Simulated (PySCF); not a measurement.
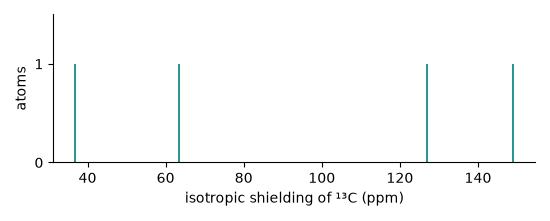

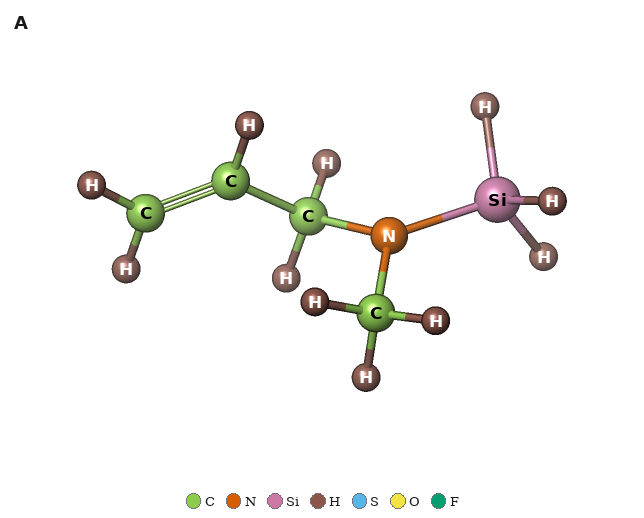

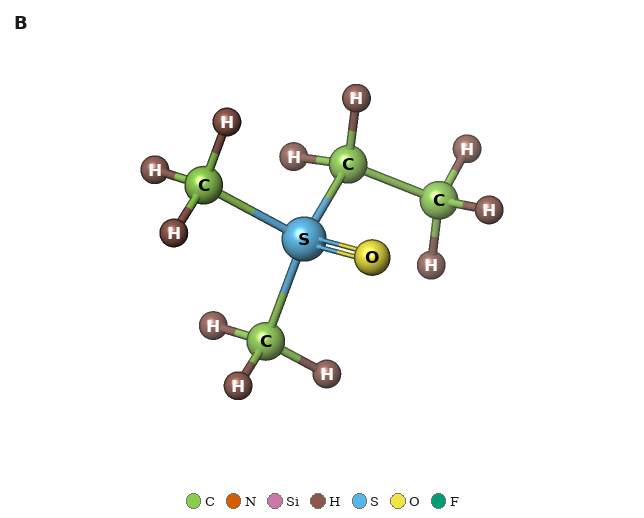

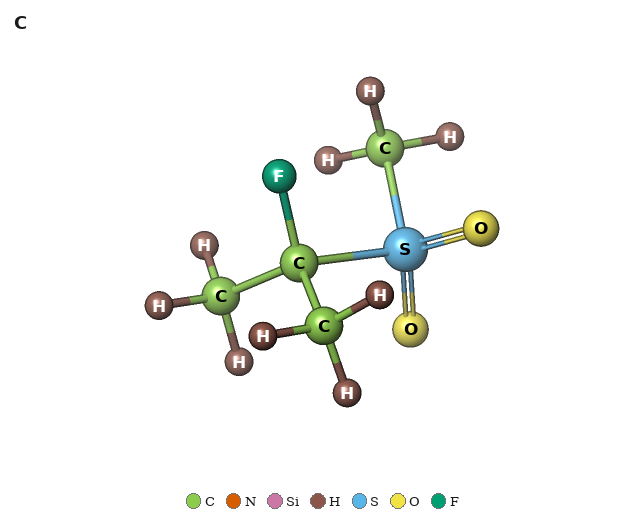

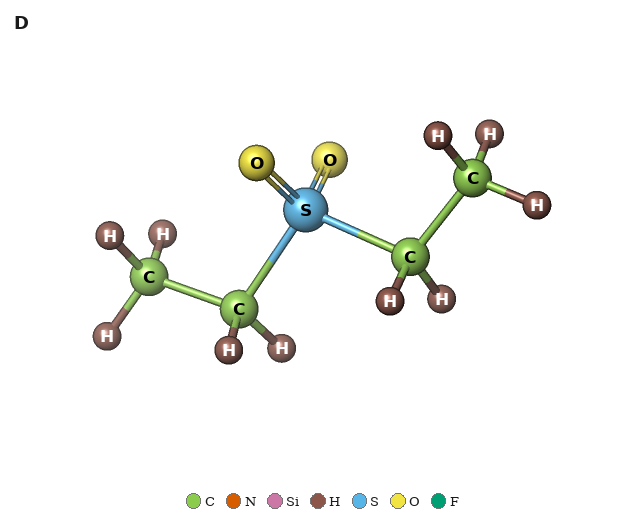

The sticks are computed shieldings of one of the molecules, for one fixed geometry (GFN2-xTB) with near-equal lines merged to their mean. Low shielding means a high chemical shift. Method: GIAO PBE0/pcSseg-1 NMR shielding, non-relativistic, gas phase (PySCF 2.14.0).

Question: Match the spectrum to a structure.

Answer: A, `C=CCN(C)[SiH3]`. Its 4 C atoms give lines at 36.8, 63.3, 127.0, 149.1 ppm.

The geometry is semi-empirical. Around Si such bond lengths and angles can be off by a tenth of an ångström or more and by several degrees, and values that hang on the shape move with them.

Run times: 4 timed runs behind this (PBE0/pcSseg-1 NMR shielding; inputs of 17 atoms) took 20 to 35 s of wall time each, on one thread (processor not recorded).
